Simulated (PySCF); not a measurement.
ZnHClO: frequency calculation

ZnHClO, computed with RKS PBE0-D4/def2-TZVP, density fitting (PySCF 2.14.0).

The geometry comes from this level: PBE0-D4/def2-TZVP.

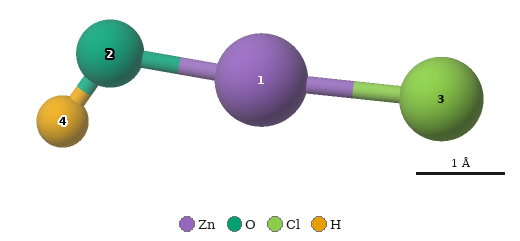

Figure 1. The input geometry (ball-and-stick view, seen on its broad side; atoms are numbered from 1 in the order of the input). Sticks mark near contacts.

Results in brief

| quantity | value |
| --- | --- |
| outcome | converged |
| total energy | −62996.0710 eV |
| hardware | 4 threads of Arm Neoverse V1, 23 GiB of memory available, shared host |
| wall time | 55 s (CPU time 3.2 min) |
| peak memory | 1.7 GiB |

The input
```python
import json, numpy as np
from pyscf import gto, scf, dft, mp, cc
EV, BOHR = 27.211386245988, 0.529177210903
mol = gto.M(atom="""
Zn -0.596309 -0.431034 -0.351628
O 0.236493 -1.021864 1.089953
Cl -1.499448 0.382499 -2.043783
H -0.041269 -1.885500 1.400393
""", basis="def2-tzvp", charge=0, spin=0, max_memory=8670, verbose=0)
def mean_field(mol, dm=None):
    mf = dft.RKS(mol, xc="pbe0").density_fit()
    mf.conv_tol = 1e-9; mf.grids.level = 4
    mf.kernel(dm0=dm)
    if not mf.converged: mf = mf.newton().run(mf.mo_coeff, mf.mo_occ)
    assert mf.converged
    return mf
def d4(mol):
    from pyscf.dispersion.dftd4 import DFTD4Dispersion
    real = gto.M(atom=[(mol.atom_pure_symbol(i), mol.atom_coord(i)) for i in range(4)], unit='B', charge=mol.charge, spin=None, basis='def2-svp', verbose=0)
    r = DFTD4Dispersion(real, xc="pbe0", atm=True).get_dispersion(grad=True); return r["energy"], r["gradient"]
def energy_and_gradient(mol, dm=None):
    mf = mean_field(mol, dm); e, g = d4(mol)
    return mf, (mf.e_tot + e) * EV, (mf.nuc_grad_method().kernel()[:4] + g) * EV / BOHR
out = {}
from pyscf.hessian import thermo
mf = mean_field(mol); n = mol.natm; h = mf.Hessian().kernel(); x0 = mol.atom_coords()
for i in range(n):
    for a in range(3):
        g = []
        for s in (1, -1):
            x = x0.copy(); x[i, a] += s * 0.005; g.append(d4(mol.set_geom_(x, unit='B', inplace=False))[1])
        h[i, :, a, :] += (g[0] - g[1]) / 0.01
for i in range(n): h[i, i] -= h[i].sum(0)  # translational sum rule: the analytic Hessian lacks the grid's response
w = thermo.harmonic_analysis(mol, h, imaginary_freq=False)['freq_wavenumber']; r = w[w > 0] * 1.239842e-4; T = [298.15, 498.15, 698.15, 898.15]
print("Vibrations: " + " ".join(f"{a:.2f}" for a in w) + f" cm⁻¹, zero-point energy {r.sum() / 2:.6f} eV")
A = [r.sum() / 2 + 8.617333e-5 * t * np.log(1 - np.exp(-r / 8.617333e-5 / t)).sum() for t in T]
out.update(energy=(mf.e_tot + d4(mol)[0]) * EV, converged=True, hessian=(h.transpose(0, 2, 1, 3).reshape(3 * n, -1) * EV / BOHR**2).round(5).tolist(), temperatures=T, free_energy=A)
out['s2'] = mf.spin_square()[0]; out['nelec'] = mol.nelec
print(f"Total energy {out['energy']:.6f} eV, <S^2> {out['s2']:.4f}")
json.dump(out, open("out.json", "w"), default=float)
```

Command:
```bash
OMP_NUM_THREADS=4 python run.py
```

What the program printed
```
Vibrations: 134.97 140.93 411.99 700.30 777.36 3909.48 cm⁻¹, zero-point energy 0.376603 eV
Total energy -62996.070997 eV, <S^2> 0.0000
```

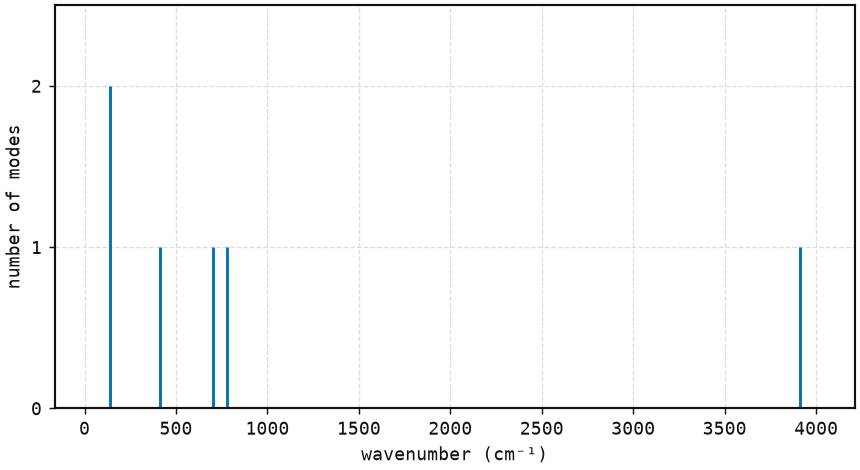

Figure 2. Harmonic vibrational wavenumbers from the force constants; neighbouring modes closer than 17 cm⁻¹ are counted in one stick. 6 modes from 135 to 3909 cm⁻¹, none imaginary.
